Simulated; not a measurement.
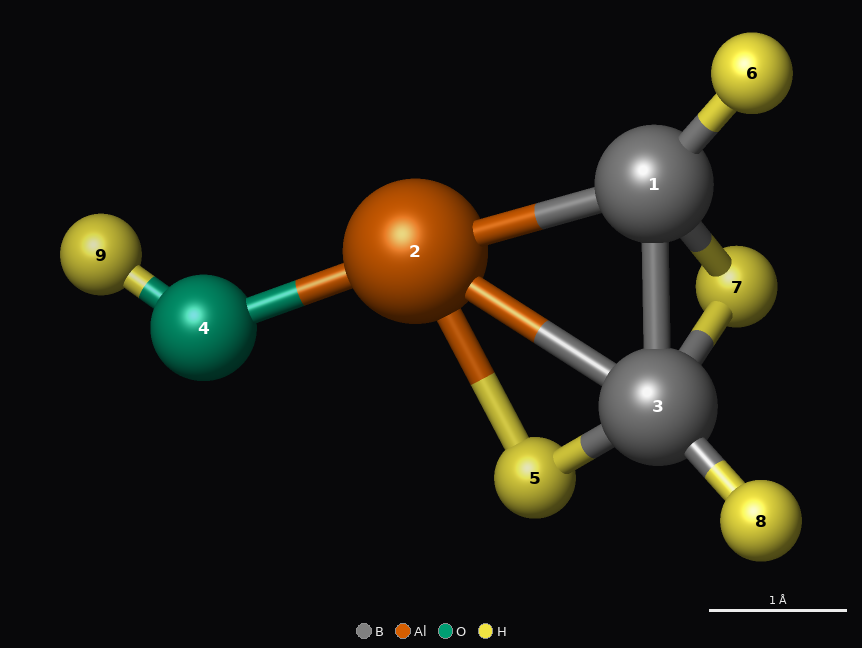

Orthographic view with a scale bar. Computed geometry: PBE0-D4/def2-TZVP optimisation. No frequency run is at hand to confirm it as a minimum.

Reconstruct the coordinates (Å) as seen: x to the right, y up, z towards the viewer, origin at the mean of the atomic positions.

```xyz
9
AlB2H5O
B    0.87   0.92   0.47
Al  -0.88   0.43  -0.29
B    0.90  -0.71   0.38
O   -2.44  -0.14  -0.61
H    0.00  -1.24  -0.33
H    1.59   1.73   0.94
H    1.48   0.17  -0.49
H    1.66  -1.55   0.77
H   -3.19   0.40  -0.84
```

Cost: the PBE0-D4/def2-TZVP run behind this (9 atoms in its input) needed 25 s of wall time on 2 threads of Arm Neoverse V2. The host was shared with other jobs. The program was a development build.
